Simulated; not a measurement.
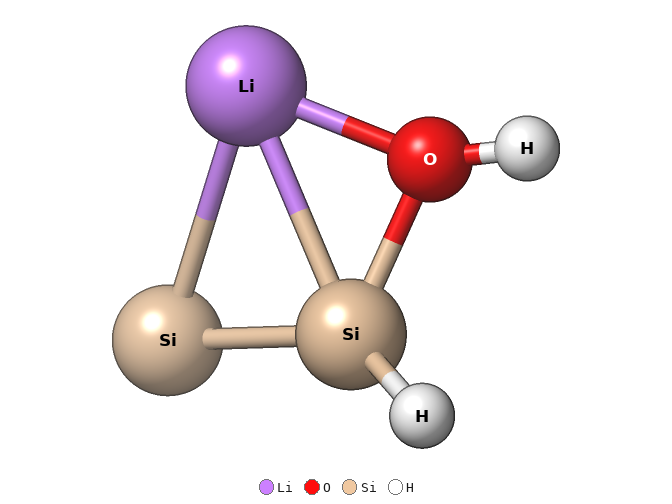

Charge 0, doublet. Computed geometry: PBE0-D4/def2-TZVP optimisation. No frequency run is at hand to confirm it as a minimum. Method: UKS PBE0-D4/def2-TZVPP.

Q: What is the ⟨S²⟩ of the determinant?

A: 0.760.

Q: Estimate the HOMO energy (Kohn–Sham orbital).

A: −4.94 eV.

Cost: the PBE0-D4/def2-TZVPP run behind this (6 atoms in its input) took 8 s of wall time on 2 threads of Arm Neoverse V2. The host was shared, so the time is rough. The program was a development build.
